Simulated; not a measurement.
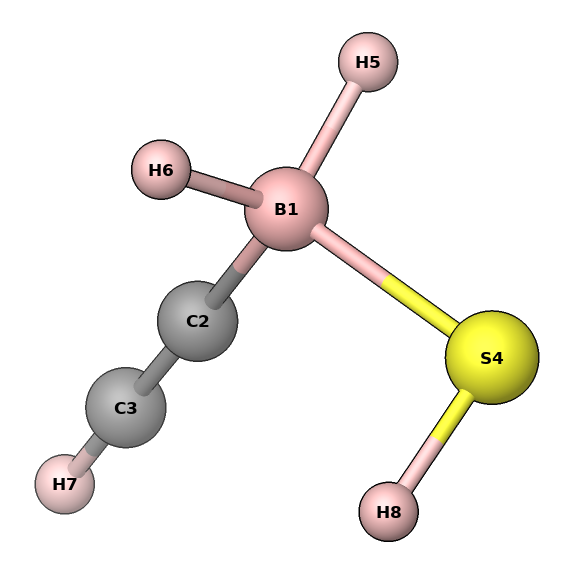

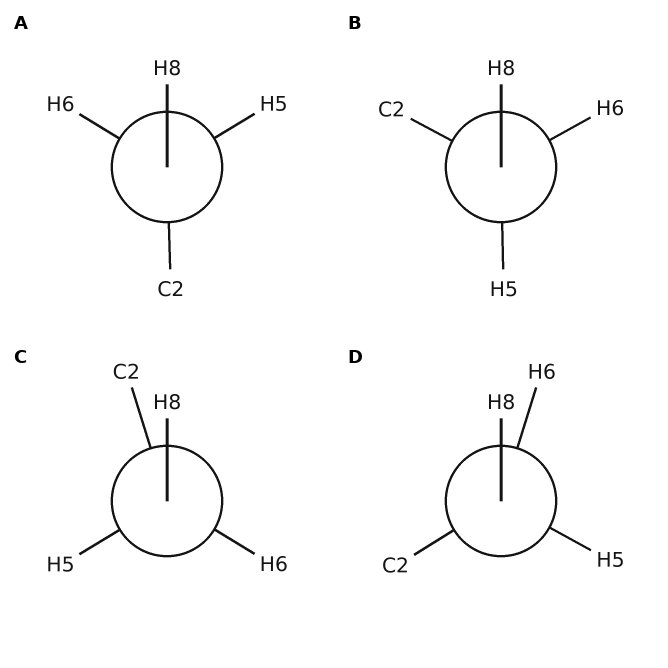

Distant atoms are faded towards the background colour. Bonds that would overlap in a projection are set slightly apart. Charge −1, singlet. The geometry was computed by an optimisation with PBE0-D4/def2-TZVPD. No frequency run is at hand to confirm it as a minimum.

### Which Newman projection shows the view along S4–B1, with S4 in front?

B. The torsion angle H8–S4–B1–C2 is −62°, synclinal (gauche).

The PBE0-D4/def2-TZVPD run behind this (8 atoms in its input) took 40 s on 2 threads of Arm Neoverse V2. The host was shared, so the time is rough. The program was a development build.
